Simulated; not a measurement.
CClF2NSi (charge +1): geometry relaxation

The run: geometry relaxation of CClF2NSi, charge +1, multiplicity 2. Method and program: r2SCAN/def2-SVP, UKS.

The geometry comes from this level: PBE0-D4/def2-TZVP. Figures and captions count atoms from 1; the log counts them from 0 in places.

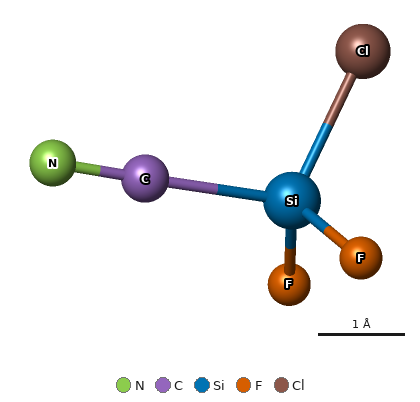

**Figure 1.** The input geometry (ball-and-stick view, seen at a tilt).

**Key numbers**

| quantity | value |
| --- | --- |
| outcome | converged |
| total energy | −1041.296054 hartree |
| basis functions | 92 |
| largest force | 0.002 eV/Å |
| ⟨S²⟩ | 0.762 |
| SCF solution under orbital rotations | stable |
| hardware | 1 thread of Arm Neoverse V2, 24 GiB of memory available, shared host |
| wall time | 4.2 min |
| peak memory | 0.26 GiB |

**The input**
```yaml
crystal:
  periodic: [false, false, false]
  atoms:
    - symbol: N
      position_ang: [1.925400, -1.092200, 1.077400]
    - symbol: C
      position_ang: [1.030100, -0.609300, 0.540000]
    - symbol: Si
      position_ang: [-0.394400, 0.176700, -0.290300]
    - symbol: F
      position_ang: [-1.487900, -0.920300, -0.527700]
    - symbol: F
      position_ang: [0.087600, 0.719200, -1.679000]
    - symbol: Cl
      position_ang: [-1.118900, 1.661900, 0.833400]
basis:
  gaussian:
    orbitals: def2-SVP
total_charge: 1
magnetization:
  spin_polarized: true
  initial_magnetization: 1
hamiltonian:
  xc: {name: r2SCAN}
relax: {}
```

Command:
```bash
dft run in.yaml --threads 1 --pin off --max-ram 3480MiB --events-out events.jsonl --progress --plain --runs-dir runs
```

**Log**
```
The last accepted step is kept in runs//last_step.txt (removed where the run ends without a failure and the disk answers)
Functional definition: r2SCAN
  name "r2SCAN"
  parameter k0 = 0.174
  parameter k1 = 0.065
  parameter a1 = 4.9479
  exchange = r2scan_x(k0 = k0, k1 = k1, a1 = a1)
  correlation = r2scan_c
1017 factors; their error is unknown
mean field evaluation 1: about -28321.1237 eV, gradient 5.7e1 eV
mean field evaluation 2: about -28240.1324 eV, gradient 1.4e2 eV
mean field evaluation 4: about -28326.1874 eV, gradient 3.7e1 eV
mean field evaluation 8: about -28332.5429 eV, gradient 1.5e1 eV
mean field evaluation 16: about -28334.7709 eV, gradient 3.9e-1 eV
mean field evaluation 32: about -28334.7170 eV, gradient 2.1e-5 eV
mean field evaluation 64: about -28334.6985 eV, gradient 1.1e0 eV
mean field evaluation 96: about -28334.6869 eV, gradient 7.4e-1 eV
mean field -28334.71702775 eV, -1041.2816448087 hartree, gradient 9.3e-6 eV, S^2 0.760975; 10 other end points of the search recorded, 0 dependent functions left out
the calculation of the forces begins
reference -28334.71703430 eV, -1041.2816450493 hartree; 31, 30 occupied and 61, 62 virtual orbitals, 1017 factors
relax step   1: F+E_penalty+E_count = -28334.71702775 eV  Δ(F+E_penalty+E_count) = +0.000e0 eV  max|allowed force component| = 2.741e0 eV/Å  Δτ_max = 0.0000 Å  (430 SCF iters, accepted)
these checks for a lower state are left out or cut short: starts, cluster_reference, orbital_swaps, neighbouring_geometries, increment
1017 factors; their error is unknown
mean field -28334.98770626 eV, -1041.2915920606 hartree, gradient 1.3e-5 eV, S^2 0.760636; 0 other end points of the search recorded, 0 dependent functions left out
the calculation of the forces begins
reference -28334.98771281 eV, -1041.2915923015 hartree; 31, 30 occupied and 61, 62 virtual orbitals, 1017 factors
relax step   2: F+E_penalty+E_count = -28334.98770626 eV  Δ(F+E_penalty+E_count) = -2.707e-1 eV  max|allowed force component| = 8.825e-1 eV/Å  Δτ_max = 0.1394 Å  (68 SCF iters, accepted)
these checks for a lower state are left out or cut short: starts, cluster_reference, orbital_swaps, neighbouring_geometries, increment
1017 factors; their error is unknown
mean field -28335.08406106 eV, -1041.2951330342 hartree, gradient 2.3e-5 eV, S^2 0.761625; 0 other end points of the search recorded, 0 dependent functions left out
the calculation of the forces begins
reference -28335.08406763 eV, -1041.2951332757 hartree; 31, 30 occupied and 61, 62 virtual orbitals, 1017 factors
relax step   3: F+E_penalty+E_count = -28335.08406106 eV  Δ(F+E_penalty+E_count) = -9.635e-2 eV  max|allowed force component| = 3.381e-1 eV/Å  Δτ_max = 0.1949 Å  (52 SCF iters, accepted)
these checks for a lower state are left out or cut short: starts, cluster_reference, orbital_swaps, neighbouring_geometries, increment
1017 factors; their error is unknown
mean field evaluation 128: about -28335.1022 eV, gradient 1.6e-3 eV
mean field -28335.10215376 eV, -1041.2957979286 hartree, gradient 2.0e-5 eV, S^2 0.762119; 0 other end points of the search recorded, 0 dependent functions left out
the calculation of the forces begins
reference -28335.10216034 eV, -1041.2957981704 hartree; 31, 30 occupied and 61, 62 virtual orbitals, 1017 factors
relax step   4: F+E_penalty+E_count = -28335.10215376 eV  Δ(F+E_penalty+E_count) = -1.809e-2 eV  max|allowed force component| = 1.788e-1 eV/Å  Δτ_max = 0.1055 Å  (46 SCF iters, accepted)
these checks for a lower state are left out or cut short: starts, cluster_reference, orbital_swaps, neighbouring_geometries, increment
1017 factors; their error is unknown
mean field -28335.10525304 eV, -1041.2959118252 hartree, gradient 1.8e-5 eV, S^2 0.762180; 0 other end points of the search recorded, 0 dependent functions left out
the calculation of the forces begins
reference -28335.10525963 eV, -1041.2959120672 hartree; 31, 30 occupied and 61, 62 virtual orbitals, 1017 factors
relax step   5: F+E_penalty+E_count = -28335.10525304 eV  Δ(F+E_penalty+E_count) = -3.099e-3 eV  max|allowed force component| = 8.676e-2 eV/Å  Δτ_max = 0.0203 Å  (47 SCF iters, accepted)
these checks for a lower state are left out or cut short: starts, cluster_reference, orbital_swaps, neighbouring_geometries, increment
1017 factors; their error is unknown
mean field -28335.10763332 eV, -1041.2959992986 hartree, gradient 1.9e-5 eV, S^2 0.762040; 0 other end points of the search recorded, 0 dependent functions left out
the calculation of the forces begins
reference -28335.10763990 eV, -1041.2959995407 hartree; 31, 30 occupied and 61, 62 virtual orbitals, 1017 factors
relax step   6: F+E_penalty+E_count = -28335.10763332 eV  Δ(F+E_penalty+E_count) = -2.380e-3 eV  max|allowed force component| = 1.462e-1 eV/Å  Δτ_max = 0.0311 Å  (46 SCF iters, accepted)
these checks for a lower state are left out or cut short: starts, cluster_reference, orbital_swaps, neighbouring_geometries, increment
1017 factors; their error is unknown
mean field -28335.10896837 eV, -1041.2960483610 hartree, gradient 3.1e-5 eV, S^2 0.762034; 0 other end points of the search recorded, 0 dependent functions left out
the calculation of the forces begins
reference -28335.10897496 eV, -1041.2960486033 hartree; 31, 30 occupied and 61, 62 virtual orbitals, 1017 factors
relax step   7: F+E_penalty+E_count = -28335.10896837 eV  Δ(F+E_penalty+E_count) = -1.335e-3 eV  max|allowed force component| = 4.908e-2 eV/Å  Δτ_max = 0.0347 Å  (45 SCF iters, accepted)
these checks for a lower state are left out or cut short: starts, cluster_reference, orbital_swaps, neighbouring_geometries, increment
1017 factors; their error is unknown
mean field -28335.10909061 eV, -1041.2960528531 hartree, gradient 1.5e-5 eV, S^2 0.761956; 0 other end points of the search recorded, 0 dependent functions left out
the calculation of the forces begins
reference -28335.10909720 eV, -1041.2960530955 hartree; 31, 30 occupied and 61, 62 virtual orbitals, 1017 factors
relax step   8: F+E_penalty+E_count = -28335.10909061 eV  Δ(F+E_penalty+E_count) = -1.222e-4 eV  max|allowed force component| = 1.052e-2 eV/Å  Δτ_max = 0.0097 Å  (44 SCF iters, accepted)
these checks for a lower state are left out or cut short: starts, cluster_reference, orbital_swaps, neighbouring_geometries, increment
1017 factors; their error is unknown
mean field evaluation 160: about -28335.1090 eV, gradient 1.6e-1 eV
mean field -28335.10909002 eV, -1041.2960528314 hartree, gradient 2.6e-5 eV, S^2 0.761947; 0 other end points of the search recorded, 0 dependent functions left out
the calculation of the forces begins
reference -28335.10909661 eV, -1041.2960530737 hartree; 31, 30 occupied and 61, 62 virtual orbitals, 1017 factors
relax step   9: F+E_penalty+E_count = -28335.10909002 eV  Δ(F+E_penalty+E_count) = +5.905e-7 eV  max|allowed force component| = 1.850e-2 eV/Å  Δτ_max = 0.0023 Å  (38 SCF iters, rejected (line search))
these checks for a lower state are left out or cut short: starts, cluster_reference, orbital_swaps, neighbouring_geometries, increment
1017 factors; their error is unknown
mean field -28335.10910290 eV, -1041.2960533047 hartree, gradient 2.3e-5 eV, S^2 0.761948; 0 other end points of the search recorded, 0 dependent functions left out
the calculation of the forces begins
reference -28335.10910949 eV, -1041.2960535470 hartree; 31, 30 occupied and 61, 62 virtual orbitals, 1017 factors
relax step  10: F+E_penalty+E_count = -28335.10910290 eV  Δ(F+E_penalty+E_count) = -1.229e-5 eV  max|allowed force component| = 1.191e-3 eV/Å  Δτ_max = 0.0011 Å  (36 SCF iters, accepted)
1017 factors; their error is unknown
mean field evaluation 192: about -28335.1091 eV, gradient 1.3e-3 eV
mean field evaluation 224: about -28334.5981 eV, gradient 1.1e0 eV
```

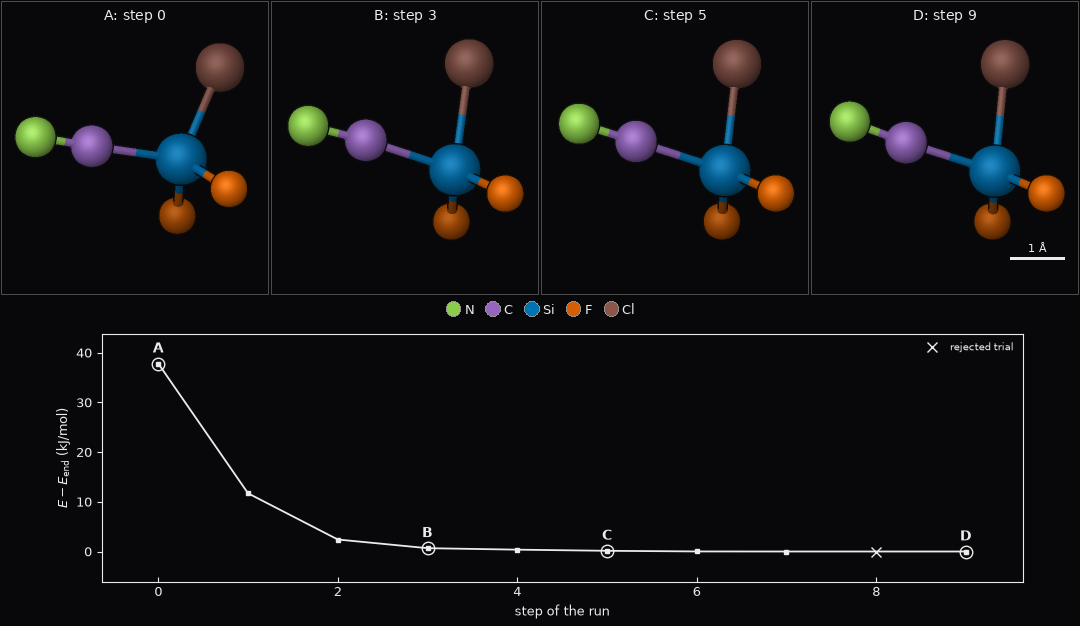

**Figure 2.** Frames of the relaxation (ball-and-stick view, seen at a tilt) above the curves, on which the letters mark them (the first geometry is step 0 here and step 1 in the log).

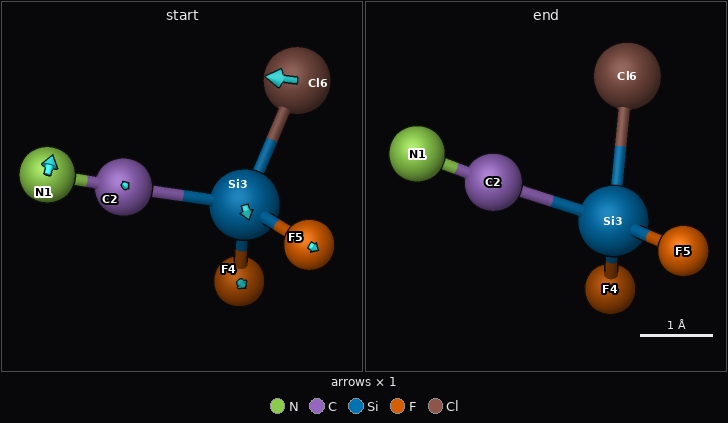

**Figure 3.** Before (left) and after (right) the relaxation, at one scale (ball-and-stick view, seen at a tilt). The teal arrows give the displacements, at true length. The energy falls by 37.8 kJ/mol in 9 geometry steps. Largest force component: 2.7 eV/Å at the start, 0.0012 eV/Å at the end. The line search rejected the trial step at point 8 (counted from 0) and went back. The largest move after the best rigid fit is that of Cl6, 0.51 Å. Largest moves by element: Cl 0.51 Å, N 0.32 Å, Si 0.24 Å, F 0.17 Å, C 0.12 Å. Distances before and after: Si3–Cl6 1.998 → 2.092 Å, N1–C2 1.150 → 1.189 Å, C2–Si3 1.827 → 1.852 Å. Among the angles that change: C2–Si3–Cl6 110.3° → 83.4°, F4–Si3–F5 108.8° → 116.2°, C2–Si3–F4 108.2° → 113.8°. (Atoms are counted from 1 in the order of the input.)

```
mean field -28335.10910290 eV, -1041.2960533047 hartree, gradient 2.3e-5 eV, S^2 0.761948; 6 other end points of the search recorded, 0 dependent functions left out
the calculation of the forces begins
reference -28335.10910949 eV, -1041.2960535470 hartree; 31, 30 occupied and 61, 62 virtual orbitals, 1017 factors
Total energy: -28335.10910949 eV, -1041.2960535470 hartree
Atom 0 at     1.838115    -0.861708     1.286218 Å, force     0.000476    -0.000277     0.000257 eV/Å
Atom 1 at     0.956269    -0.520357     0.565541 Å, force    -0.001191     0.000913    -0.000329 eV/Å
Atom 2 at    -0.437968     0.071579    -0.499479 Å, force     0.000505    -0.000004     0.000685 eV/Å
Atom 3 at    -1.616701    -0.952859    -0.626122 Å, force    -0.000233    -0.000089     0.000075 eV/Å
Atom 4 at     0.028190     0.758841    -1.828121 Å, force     0.000058     0.000213    -0.000139 eV/Å
Atom 5 at    -0.726005     1.440505     1.055762 Å, force     0.000384    -0.000757    -0.000549 eV/Å
Dipole moment:     0.041926     0.124562     0.234756 e Å
```

**Trajectory as extended XYZ (Å, eV, eV/Å), 10 frames, from step=1 to step=10**
```
6
Properties=species:S:1:pos:R:3:forces:R:3 step=1 energy=-28334.71703
N     1.9254   -1.0922    1.0774    2.7407  -1.6467   1.4055
C     1.0301   -0.6093    0.5400   -2.2291   1.7667  -0.5350
Si   -0.3944    0.1767   -0.2903   -0.1943  -1.2079  -1.9763
F    -1.4879   -0.9203   -0.5277   -0.4211  -0.3518   0.2830
F     0.0876    0.7192   -1.6790    0.3403   0.4405  -0.2765
Cl   -1.1189    1.6619    0.8334   -0.2366   0.9992   1.0993
6
Properties=species:S:1:pos:R:3:forces:R:3 step=2 energy=-28334.98771
N     1.9259   -1.0504    1.1376    0.3359  -0.2505   0.1032
C     1.0106   -0.5732    0.5647   -0.2723   0.4863   0.3194
Si   -0.4163    0.1443   -0.3663   -0.2742  -0.3606  -0.8825
F    -1.5274   -0.9483   -0.5735   -0.1124   0.0142   0.2670
F     0.0750    0.7191   -1.7444    0.1124   0.2482   0.1009
Cl   -1.0259    1.6445    0.9358    0.2106  -0.1376   0.0920
6
Properties=species:S:1:pos:R:3:forces:R:3 step=3 energy=-28335.08406
N     1.8962   -0.9753    1.2039   -0.3381   0.1738  -0.2150
C     0.9792   -0.5201    0.5973    0.1373  -0.0057   0.1794
Si   -0.4358    0.1063   -0.4471   -0.0483  -0.0571  -0.1461
F    -1.5786   -0.9630   -0.6107    0.1271   0.1649   0.1412
F     0.0539    0.7358   -1.8037   -0.0221   0.0096   0.2498
Cl   -0.8730    1.5525    1.0141    0.1441  -0.2855  -0.2093
6
Properties=species:S:1:pos:R:3:forces:R:3 step=4 energy=-28335.10215
N     1.8681   -0.9287    1.2319   -0.0533   0.0600   0.0125
C     0.9584   -0.4958    0.6035   -0.0463  -0.0333  -0.1110
Si   -0.4403    0.0893   -0.4774   -0.0096  -0.0241  -0.0469
F    -1.5975   -0.9639   -0.6214    0.1214   0.1244   0.0655
F     0.0441    0.7444   -1.8211   -0.0337  -0.0369   0.1788
Cl   -0.7910    1.4906    1.0383    0.0215  -0.0901  -0.0989
6
Properties=species:S:1:pos:R:3:forces:R:3 step=5 energy=-28335.10525
N     1.8617   -0.9165    1.2404   -0.0191   0.0424   0.0343
C     0.9557   -0.4970    0.5979   -0.0017  -0.0593  -0.0868
Si   -0.4377    0.0835   -0.4822   -0.0363  -0.0047  -0.0561
F    -1.6016   -0.9596   -0.6187    0.0610   0.0412   0.0278
F     0.0413    0.7500   -1.8193   -0.0029  -0.0253   0.0744
Cl   -0.7774    1.4757    1.0356   -0.0011   0.0055   0.0064
6
Properties=species:S:1:pos:R:3:forces:R:3 step=6 energy=-28335.10763
N     1.8515   -0.8937    1.2589    0.1086  -0.0288   0.1077
C     0.9555   -0.5063    0.5845   -0.1349   0.0271  -0.1462
Si   -0.4393    0.0798   -0.4895    0.0116  -0.0193  -0.0115
F    -1.6071   -0.9578   -0.6223    0.0235   0.0250   0.0169
F     0.0366    0.7525   -1.8234   -0.0049  -0.0046   0.0376
Cl   -0.7553    1.4615    1.0455   -0.0039   0.0006  -0.0045
6
Properties=species:S:1:pos:R:3:forces:R:3 step=7 energy=-28335.10897
N     1.8404   -0.8684    1.2799   -0.0250   0.0165  -0.0107
C     0.9546   -0.5160    0.5694    0.0491  -0.0323   0.0211
Si   -0.4373    0.0718   -0.4982   -0.0220   0.0299   0.0124
F    -1.6147   -0.9540   -0.6245   -0.0054  -0.0063  -0.0032
F     0.0304    0.7580   -1.8267    0.0019   0.0013  -0.0085
Cl   -0.7316    1.4446    1.0539    0.0013  -0.0091  -0.0112
6
Properties=species:S:1:pos:R:3:forces:R:3 step=8 energy=-28335.10909
N     1.8384   -0.8617    1.2866   -0.0043   0.0021  -0.0028
C     0.9566   -0.5205    0.5658    0.0005  -0.0018  -0.0019
Si   -0.4374    0.0707   -0.5000   -0.0024   0.0097   0.0105
F    -1.6173   -0.9524   -0.6258    0.0019  -0.0042  -0.0026
F     0.0278    0.7596   -1.8280    0.0023  -0.0037  -0.0029
Cl   -0.7261    1.4402    1.0552    0.0021  -0.0022  -0.0003
6
Properties=species:S:1:pos:R:3:forces:R:3 step=9 energy=-28335.10909 accepted=F
N     1.8374   -0.8607    1.2867    0.0074  -0.0035   0.0051
C     0.9559   -0.5202    0.5652   -0.0029   0.0018  -0.0013
Si   -0.4383    0.0720   -0.4993   -0.0011  -0.0120  -0.0185
F    -1.6166   -0.9530   -0.6267    0.0013   0.0044   0.0029
F     0.0280    0.7584   -1.8285   -0.0016   0.0014   0.0052
Cl   -0.7244    1.4394    1.0564   -0.0033   0.0078   0.0065
6
Properties=species:S:1:pos:R:3:forces:R:3 step=10 energy=-28335.10910
N     1.8381   -0.8617    1.2862    0.0005  -0.0003   0.0003
C     0.9563   -0.5204    0.5655   -0.0012   0.0009  -0.0003
Si   -0.4380    0.0716   -0.4995    0.0005   0.0000   0.0007
F    -1.6167   -0.9529   -0.6261   -0.0002  -0.0001   0.0001
F     0.0282    0.7588   -1.8281    0.0001   0.0002  -0.0001
Cl   -0.7260    1.4405    1.0558    0.0004  -0.0008  -0.0005
```

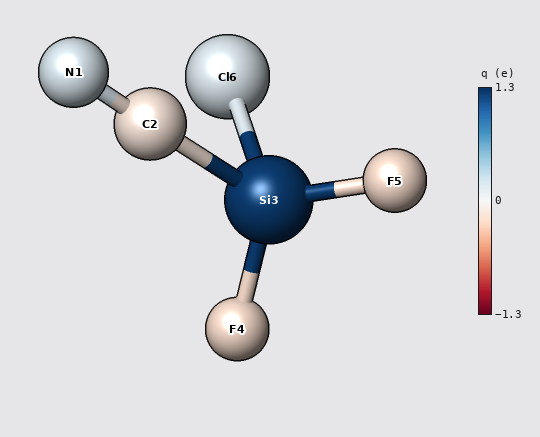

**Figure 4.** Mulliken charges, as the colour of each atom (ball-and-stick view, seen at a tilt; atoms are numbered from 1 in the order of the input). By element: N +0.18, C −0.15, Si +1.23, F −0.21 and Cl +0.15 e.
